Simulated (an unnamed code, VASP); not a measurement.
# Cross-check of CsH between VASP and the unnamed code, part 3 of 3

Aim: how closely do two programs agree when they are given the same cell, functional and k mesh? The cell is generated by rule, not measured, and may not be a known phase. The cell is taken from a series of VASP runs on this material, whose earlier steps may have relaxed, scaled or displaced it; both programs get it as it stands. Valence electrons are named where the data sets of a main pair hold unlike numbers.

VASP 6.6.1 and the unnamed code.

So far: Starting point; the unnamed code: zone-centre phonons, PBE; VASP: zone-centre phonons, PBE; Side by side; What the set-up changes.

### 6. VASP: band structure, HSE06

Level of this step: HSE06; plane waves and PAW (Cs_sv, H); invented cell (VASP).

Levels along a path test the potential and the projectors away from the mesh points.

The run reads the wave functions of an earlier VASP run, which isn't shown here.

Contents of INCAR:

```
SYSTEM = CsH
PREC = Accurate
ENCUT = 400
EDIFF = 1E-06
NELM = 100
ISMEAR = 0
SIGMA = 0.02
LREAL = .FALSE.
ALGO = Normal
LHFCALC = .TRUE.
AEXX = 0.25
GGA = PE
HFSCREEN = 0.2
LASPH = .TRUE.
NBANDS = 11
PRECFOCK = Fast
LORBIT = 11
LWAVE = .FALSE.
LCHARG = .FALSE.
KPAR = 4
ISIF = 2
```

Contents of POSCAR:

```
CsH
1.0
    0.0000000000      3.3322300000      3.3322300000
    3.3322300000      0.0000000000      3.3322300000
    3.3322300000      3.3322300000      0.0000000000
Cs H
1 1
Direct
    0.0000000000      0.0000000000      0.0000000000
    0.2500000000      0.2500000000      0.2500000000
```

Contents of KPOINTS:

```
Automatic mesh
0
Gamma
4 4 4
0 0 0
```

Contents of KPOINTS_OPT:

```
Line mode
8
Line-mode
Reciprocal
  0.00000000   0.00000000   0.00000000 GAMMA
  0.50000000   0.00000000   0.50000000 X

  0.50000000   0.00000000   0.50000000 X
  0.50000000   0.25000000   0.75000000 W

  0.50000000   0.25000000   0.75000000 W
  0.37500000   0.37500000   0.75000000 K

  0.37500000   0.37500000   0.75000000 K
  0.00000000   0.00000000   0.00000000 GAMMA

  0.00000000   0.00000000   0.00000000 GAMMA
  0.50000000   0.50000000   0.50000000 L

  0.50000000   0.50000000   0.50000000 L
  0.62500000   0.25000000   0.62500000 U

  0.62500000   0.25000000   0.62500000 U
  0.50000000   0.25000000   0.75000000 W

  0.50000000   0.25000000   0.75000000 W
  0.50000000   0.50000000   0.50000000 L

  0.50000000   0.50000000   0.50000000 L
  0.37500000   0.37500000   0.75000000 K

  0.62500000   0.25000000   0.62500000 U
  0.50000000   0.00000000   0.50000000 X
```

Potentials, in the order of the species: Cs_sv and H (PBE family, release 64).

Run with:

```bash
$ mpirun -np 4 vasp_std
```

Numbers of over 12 decimals in the logs are rounded to 6 here.

Log:

```text
[banner, memory and clock lines left out]
running    4 mpi-ranks, on    1 nodes
[...]
LDA part: xc-table for (Slater+PW92), standard interpolation
 found WAVECAR, reading the header
 POSCAR, INCAR and KPOINTS ok, starting setup
[...]
reading WAVECAR
 the WAVECAR file was read successfully
 initial charge from wavefunction
 entering main loop
       N       E                     dE             d eps       ncg     rms          rms(c)
DAV:   1    -0.504811058380E+01   -0.50481E+01   -0.39634E-01   179   0.442E+00    0.999E-01
DAV:   2    -0.504980133182E+01   -0.16907E-02   -0.43937E-03   203   0.334E-01    0.638E-01
DAV:   3    -0.504923955588E+01    0.56178E-03   -0.47389E-04   209   0.147E-01    0.379E-01
DAV:   4    -0.504909178109E+01    0.14777E-03   -0.24288E-04   197   0.932E-02    0.223E-01
[...]
DAV:   9    -0.504906954099E+01   -0.17178E-05   -0.45166E-07   191   0.606E-03    0.161E-02
DAV:  10    -0.504907075384E+01   -0.12128E-05   -0.20970E-07   188   0.395E-03    0.953E-03
DAV:  11    -0.504907150792E+01   -0.75408E-06   -0.10225E-07   173   0.262E-03
   1 F= -.50490715E+01 E0= -.50490715E+01  d E =-.256983E-32
 Start KPOINTS_OPT (optional k-point list driver)
k-point batch [1-8\80]
       N       E                     dE             ncg
DAV:   1    -0.422277609795E+03   -0.17704E+04      176
DAV:   2    -0.815513363490E+03   -0.39324E+03      205
DAV:   3    -0.859621265621E+03   -0.44108E+02      206
DAV:   4    -0.860417789867E+03   -0.79652E+00      212
DAV:   5    -0.860423230311E+03   -0.54404E-02      225
DAV:   6    -0.860423258756E+03   -0.28445E-04      230
DAV:   7    -0.860423258982E+03   -0.22647E-06      214
[...]
k-point batch [73-80\80]
       N       E                     dE             ncg
DAV:   1    -0.480993046945E+03   -0.26508E+04      176
DAV:   2    -0.824178115211E+03   -0.34319E+03      220
DAV:   3    -0.858851368413E+03   -0.34673E+02      209
DAV:   4    -0.859421520611E+03   -0.57015E+00      280
DAV:   5    -0.859425374563E+03   -0.38540E-02      280
DAV:   6    -0.859425387554E+03   -0.12991E-04      269
DAV:   7    -0.859425387588E+03   -0.34084E-07      254
```

From OUTCAR (step 6):

```text
  Total        0.5280192      0.5280192      0.5280192     -0.0000000      0.0000000      0.0000000
  in kB       11.4320838     11.4320838     11.4320838     -0.0000000      0.0000000      0.0000000
  external PRESSURE =      11.4320838 kB  Pullay stress =       0.0000000 kB

 POSITION                                       TOTAL-FORCE (eV/Angst)
 -----------------------------------------------------------------------------------
      0.00000      0.00000      0.00000         0.000000      0.000000      0.000000
      1.66612      1.66612      1.66612        -0.000000     -0.000000     -0.000000
 -----------------------------------------------------------------------------------
    total drift:                                0.000000     -0.000000     -0.000000

  FREE ENERGIE OF THE ION-ELECTRON SYSTEM (eV)
  ---------------------------------------------------
  free  energy   TOTEN  =        -5.0490715079 eV

  energy  without entropy=       -5.0490715079  energy(sigma->0) =       -5.04907151

[... 1 part as in an earlier step ...]

[... 2 further parts left out ...]
[key lines of the parts left out:]
E-fermi :  -1.0602
```

The k-mesh is coarse for exact exchange; levels may shift by about 0.1 eV on a finer one. The PAW data sets were made with PBE, which is usual practice but a small mismatch for other functionals.

### 7. The unnamed code: band structure, HSE06

The same cell, functional, mesh and smearing now go to the unnamed code, which takes its cutoff from its data sets.

The cell is taken from a series of VASP runs on this material, whose earlier steps may have relaxed, scaled or displaced it; both programs get it as it stands.

Contents of input.yaml:

```yaml
crystal:
  lattice:
    - [0.0, 3.33223, 3.33223]
    - [3.33223, 0.0, 3.33223]
    - [3.33223, 3.33223, 0.0]
  atoms:
    - { symbol: Cs, position: [0.0, 0.0, 0.0] }
    - { symbol: H, position: [0.25, 0.25, 0.25] }
hamiltonian:
  xc: { exchange: pbe, correlation: pbe, exx: { coeff: 0.25, omega: 0.2 } }
  pseudopotentials: { kind: paw }
kpoints:
  mp_grid: { grid: [4, 4, 4] }
  band_path:
    path:
      - [0.0, 0.0, 0.0]
      - [0.5, 0.0, 0.5]
      - [0.5, 0.21429, 0.71429]
      - [0.5, 0.25, 0.75]
      - [0.41071, 0.33929, 0.75]
      - [0.16071, 0.16071, 0.32143]
      - [0.21429, 0.21429, 0.21429]
      - [0.55357, 0.39286, 0.55357]
      - [0.58929, 0.25, 0.66071]
      - [0.5, 0.28571, 0.71429]
      - [0.5, 0.5, 0.5]
      - [0.375, 0.375, 0.75]
      - [0.5, 0.0, 0.5]
    npoints: 1
scf:
  occupations: { method: gaussian, width: 0.02 }
  n_extra_bands: 7
output:
  forces: true
  stress: true
  eigenvalues: true
```

Run with:

```bash
$ dft run input.yaml --threads 4 --pin off --max-ram 9216MiB --backend cpu --events-out ev --progress --plain --runs-dir out
```

Log:

```text
[...]
--- Band table (eV; the first three rows and the last of 8) ---
  k-point 0: bands = [... 1 lower, -6.4460, -6.4460, -6.4460, 0.3042, 6.9025, 7.8584, 7.8584, 7.8584, ... 3 higher]
  k-point 1: bands = [... 1 lower, -6.8011, -6.4842, -6.4842, 0.8486, 5.9739, 8.0581, 8.0581, 9.4124, ... 3 higher]
  k-point 2: bands = [... 1 lower, -7.1121, -6.5217, -6.5217, 1.1929, 6.4310, 7.7734, 7.7734, 9.1589, ... 3 higher]
  k-point 7: bands = [... 1 lower, -6.9546, -6.8200, -6.6607, 1.5668, 6.0504, 6.9908, 8.0540, 11.1003, ... 3 higher]
[key lines of the parts left out:]
Free energy (F): -5691.808810 eV
Fermi energy:    3.418691 eV
P = ⅓ Tr σ = 1.2286 GPa (12.286 kbar)
```

Wall time 23 s (4 threads of Arm Neoverse V1, shared host); peak memory 0.73 GiB.

### 8. Side by side

What differs besides the data sets and the points named for the pairs above, as far as they apply: exact exchange at q = 0 is treated differently, which shows on coarse meshes; VASP keeps PBE cores, the unnamed code makes them for the functional; VASP takes a coarser grid for exact exchange (PRECFOCK = Fast). Total energies have different zeros and are not compared.

Both answers:

```tsv
quantity	unnamed code	VASP	difference
pressure (GPa)	1.23	1.14	+0.09
gap over the path points (eV)	3.704	3.700	+0.003
```

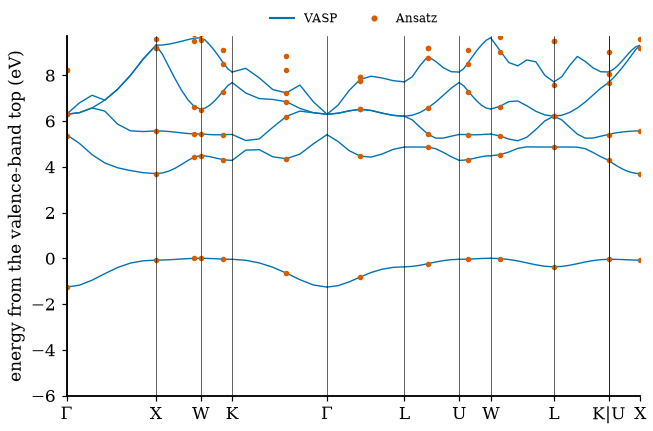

Bands from VASP (lines) and levels from the unnamed code (dots). Dots without a line are higher empty bands that the VASP plot leaves out.

Levels at points of the path, from each program's valence-band top (eV; 4 filled, then empty):

```tsv
k (reciprocal lattice)	unnamed code	VASP
0.000 0.000 0.000	-8.01 -8.01 -8.01 -1.26 5.34 6.29 6.29	-8.03 -8.03 -8.03 -1.26 5.40 6.29 6.29
0.500 0.000 0.500	-8.67 -8.22 -8.22 -0.08 3.70 5.56 9.19	-8.68 -8.23 -8.23 -0.08 3.70 5.57 9.31
0.500 0.214 0.714	-8.54 -8.37 -8.23 0.00 4.42 5.43 6.60	-8.55 -8.38 -8.24 0.00 4.42 5.43 6.63
0.500 0.250 0.750	-8.52 -8.39 -8.23 0.00 4.48 5.42 6.49	-8.53 -8.40 -8.24 0.00 4.48 5.43 6.52
0.411 0.339 0.750	-8.56 -8.36 -8.19 -0.04 4.32 5.40 7.27	-8.57 -8.38 -8.20 -0.04 4.32 5.40 7.31
0.161 0.161 0.321	-8.35 -8.12 -8.04 -0.65 4.34 6.19 6.83	-8.36 -8.14 -8.06 -0.65 4.35 6.20 6.84
0.214 0.214 0.214	-8.29 -8.04 -8.04 -0.82 4.45 6.50 6.50	-8.31 -8.06 -8.06 -0.82 4.46 6.51 6.51
0.554 0.393 0.554	-8.63 -8.20 -8.11 -0.24 4.86 5.42 6.56	-8.64 -8.22 -8.13 -0.24 4.86 5.43 6.57
0.589 0.250 0.661	-8.56 -8.36 -8.19 -0.04 4.32 5.40 7.27	-8.57 -8.38 -8.20 -0.04 4.32 5.40 7.31
0.500 0.286 0.714	-8.52 -8.39 -8.21 -0.01 4.53 5.35 6.60	-8.53 -8.40 -8.23 -0.01 4.52 5.35 6.64
```

Among the levels compared at these points, filled levels agree within 14 meV and empty ones within 115 meV. The unnamed code's pressure holds a Pulay correction of 0.02 GPa; VASP's holds none.

### 9. Outcome

| Item | Value |
| --- | --- |
| r.m.s. difference of the optical zone-centre modes, each program's sorted by frequency (zone-centre phonons, PBE) | 6.9 cm⁻¹ |
| difference in optical mode 1 to 3 (zone-centre phonons, PBE) | -1.2 % |
| largest difference of a filled level at the path points (band structure, HSE06) | 14 meV |

The largest difference of a filled level at the path points is 14 meV (band structure, HSE06), within the 80 meV picked in this series as the mark of a large difference. Among the rows given in per cent, the largest difference of the zone-centre phonons, PBE pair is in optical mode 1 to 3, -1.2 %. For zone-centre phonons, PBE, no further run moves any of the tabulated differences by more than a quarter of its size. How closely two codes agree says nothing of how well the functional describes the real material.

[Lines on the potential files, build, host, timing and source positions are cut from VASP's logs without a mark.]

[Logs are printed without paths, hosts, clocks, repeated set-up lines and the standing remarks that a program may print on its own settings, such as how far it seeks lower states.]

[Hosts, paths, dates, database ids (printed as entryN), source tags and the programs' standing remarks are cut or masked in the printed files.]
